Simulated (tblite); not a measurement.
## Frequency calculation, with input and output: C3H8AlCl3S

C3H8AlCl3S, computed with GFN2-xTB harmonic vibrations, gas phase (tblite 0.8.0).

It belongs to a series of runs on one base structure; here: H on Al replaced by CCl3.

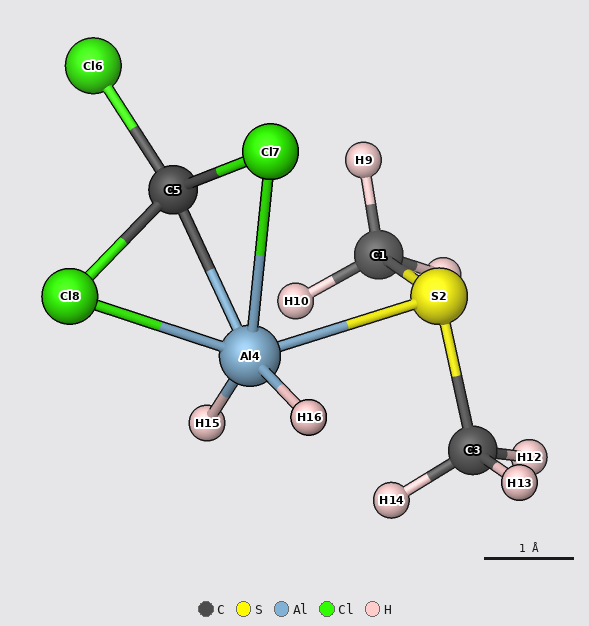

The structure as given in the input (ball-and-stick view, seen at a tilt; atoms are numbered from 1 in the order of the input). Sticks mark near contacts.

The input
```
{"job": {"kind": "ir", "xc": "GFN2-xTB", "basis": "xTB"}, "charge": 0, "multiplicity": 1}
C     -0.954161    -1.615094     0.019361
S     -0.675791    -0.189620     1.104874
C     -2.003829     0.908283     0.553581
Al     0.893581     1.006513    -0.383200
C      2.434120    -0.370852    -0.285736
Cl     3.436211    -1.746374    -0.651338
Cl     2.771553     0.202844     1.375773
Cl     2.976427     1.050642    -1.342203
H     -0.262835    -2.389430     0.337006
H     -0.753302    -1.340200    -1.015844
H     -1.977021    -1.956272     0.143769
H     -2.950821     0.382392     0.623291
H     -2.006375     1.763364     1.221686
H     -1.815140     1.237479    -0.467021
H      0.050245     0.729681    -1.657213
H      0.829540     2.335587     0.411802
```

The first line tells a small driver script what to run in tblite; the rest is the geometry in Å.

Hardware: 1 CPU thread, shared host.

Launched with:
```bash
OMP_NUM_THREADS=1 python <driver script> task.json out
```

The program's output
```
mode    cm-1     km/mol
  1      38.5      0.81
  2      52.8      0.71
  3      87.1      1.81
  4      93.7      0.47
  5     119.4      0.54
  6     130.0      1.58
  7     138.8      1.47
  8     157.9      1.17
  9     189.1      2.40
 10     223.3      0.87
 11     249.6      1.52
 12     260.4      0.77
 13     281.0     10.23
 14     314.1     57.03
 15     375.5     13.70
 16     449.1     42.73
 17     493.4     13.06
 18     593.9     90.20
 19     605.8     46.26
 20     708.2     25.84
 21     735.4    341.25
 22     737.2     37.25
 23     774.7    215.55
 24     815.0    160.59
 25     891.3      1.96
 26     926.9      0.55
 27     962.5      9.73
 28    1004.1     25.12
 29    1311.3      3.17
 30    1318.4      3.73
 31    1416.2     12.00
 32    1429.0      8.80
 33    1430.3      4.13
 34    1439.0     14.86
 35    1743.4    179.44
 36    1761.2    180.82
 37    2978.4      1.46
 38    2988.8      1.55
 39    3043.0      2.84
 40    3044.4      1.11
 41    3058.2      1.74
 42    3060.8      4.44
```

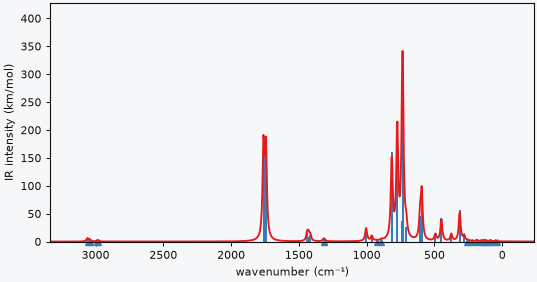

Harmonic infrared spectrum, unscaled: sticks (degenerate modes added up, dark ones marked on the axis) with a Lorentzian envelope of 16 cm⁻¹ full width, scaled to the tallest stick. 42 modes from 38 to 3061 cm⁻¹, none imaginary. The strongest line is at 735 cm⁻¹ (341 km/mol).

Results in brief

| quantity | value |
| --- | --- |
| outcome | converged |
| total energy | −775.4132 eV |
| zero-point energy | 60.6580 kcal/mol |
| wall time | 0.97 s |
| peak memory | 0.18 GiB |

Hardware: one thread of Arm Neoverse V1. The machine was shared with other jobs.
